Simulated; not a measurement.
## Run report: WO, single-point calculation (part 1 of 2)

- system: WO (F-43m, 4 atoms in the cell)
- method: DFT r2SCAN+U, scalar-relativistic, plane waves, PAW, Ueff = 6.2 eV on W d, spin-polarised

The structure was built on a prototype by a generator; it need not be a known phase. It belongs to a series of runs on one base structure; here: volume dafm0: 1.0 V/V0. Figures and captions count atoms from 1; the log counts them from 0 in places.

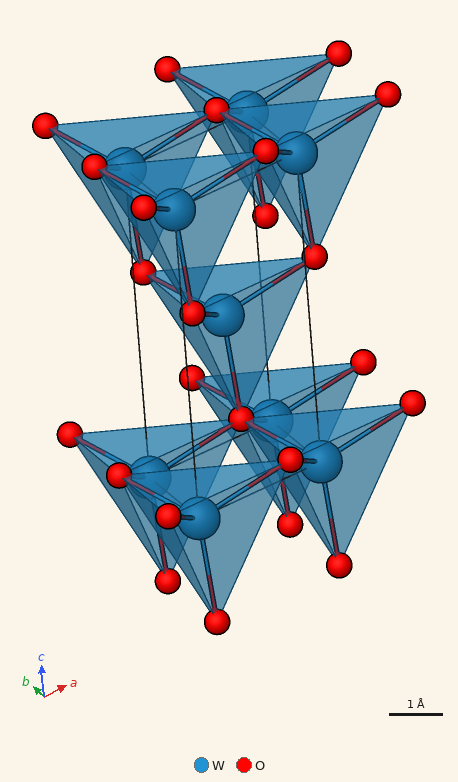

The structure as given in the input (polyhedral view of the reduced cell, seen slightly off an axis; polyhedra are completed across the faces of the cell). An atom can appear more than once, as a periodic image.

The input
```yaml
crystal:
  lattice:
    - [0.0, 2.3991320505, 2.3991320505]
    - [2.3991320505, 0.0, 2.3991320505]
    - [4.798264101, 4.798264101, 0.0]
  atoms:
    - { symbol: W, position: [0.0, 1.0, 1.0], spin: 1.0 }
    - { symbol: O, position: [0.25, 0.25, 0.125] }
    - { symbol: W, position: [0.0, 1.0, 0.5], spin: -1.0 }
    - { symbol: O, position: [0.25, 0.25, 0.625] }
basis:
  ecutwfc: 500
kpoints:
  mp_grid: { grid: [10, 10, 5] }
hamiltonian:
  xc: r2scan
  hubbard: { sites: [{ species: W, l: d, u_eff: 6.2 }] }
scf:
  occupations: { method: gaussian, width: 0.02 }
output:
  forces: true
  stress: true
  eigenvalues: true
  populations: true
magnetization:
  spin_polarized: true
```

Run as:
```bash
dft run input.yaml --threads 1 --pin off --max-ram 2560MiB --backend cpu --events-out ev --progress --plain --runs-dir out
```

The program's output
```
W: projections on atomic orbitals take those of the free atom [Kr 4d10 4f14] 5s2 5p6 5d4 6s2, of charge +0.00 (hamiltonian.pseudopotentials.projection_atoms); the dataset's partial waves leave at most 6.5e-5 of an orbital's norm unspanned inside its sphere
O: projections on atomic orbitals take those of the free atom [He] 2s2 2p4, of charge +0.00 (hamiltonian.pseudopotentials.projection_atoms); the dataset's partial waves leave at most 1.9e-8 of an orbital's norm unspanned inside its sphere
Engine: dft, x86_64-unknown-linux-gnu
Pseudopotentials: kind: paw
Pseudopotential: W, paw, valence charge 14, recommended cutoff 500 eV (meta_gga), W.paw
Pseudopotential: O, paw, valence charge 6, recommended cutoff 500 eV (meta_gga), O.paw
Functional definition: r2SCAN
  parameter k0 = 0.174
  parameter k1 = 0.065
  parameter a1 = 4.9479
  exchange = r2scan_x(k0 = k0, k1 = k1, a1 = a1)
  correlation = r2scan_c
Crystal: 4 atoms, lattice volume = 55.236 Å³
Basis set: ecut = 500 eV, 1425 PW (Γ), exchange–correlation on 100×100×200 points (64 copies of the dense FFT grid, shifted against one another)
Bands: 26, of which v1, the nominal top of the filled ones, is band 20 counted from 1 (19 counted from 0)
Symmetry: 6 space group operations
Space group: R3m (ITA 160), of the structure as read, at distance tolerance 3.8e-5 Å
Magnetic group: BNS 160.68 (UNI 1298), of the structure as read, at distance tolerance 3.8e-5 Å
k-points: 58 of 500 (time reversal used)
Non-local potential: W, projectors of the file, l = 0: 3, l = 1: 2, l = 2: 2, l = 3: 1
Non-local potential: O, projectors of the file, l = 0: 2, l = 1: 2, l = 2: 1
PAW form: soft (Blöchl's): semilocal exchange-correlation on the pseudo side does not see the compensation charge
PAW frozen core: W, regenerated for the run's functional (the file was generated under x = pbe(κ = 0.804, μ = 0.2195149727645171), c = pbe(β = 0.06672455060314922))
PAW frozen core: O, regenerated for the run's functional (the file was generated under x = pbe(κ = 0.804, μ = 0.2195149727645171), c = pbe(β = 0.06672455060314922))
PAW one-centre angular grid: W, 590 points (default); XC on 160 Gauss nodes
PAW one-centre angular grid: O, 302 points (default); XC on 160 Gauss nodes
Initial density: superposition of atomic densities (chi_scale 0.1, normalization cell, long waves kept (reshape's long-wave potential 0.00 eV rms))
Starting moments: Σ|m| = 2 μB on 2 of 4 sites
Starting magnetic order: antiferromagnet; a translation exchanges its spin sublattices: spin-degenerate at every k-point
Initial wavefunctions: pseudopotential atomic-orbital guess
Functional: x = r2scan, c = r2scan; τ floored in thin density (d = 2e-4 eV/Å³)
iter 1 solved again at ethr=2.56e-3 eV; its pass at ethr=3.10e-3 eV (dr2=1.02e0 eV) is discarded
```

Run time: the r2SCAN+U single point behind this (4 atoms in its input) took 2.2 min of wall time on one thread of Intel Xeon at 2.5 GHz (Skylake/Cascade Lake), with a peak memory of 0.69 GiB. The host was shared, so the time is rough. The program was a development build.
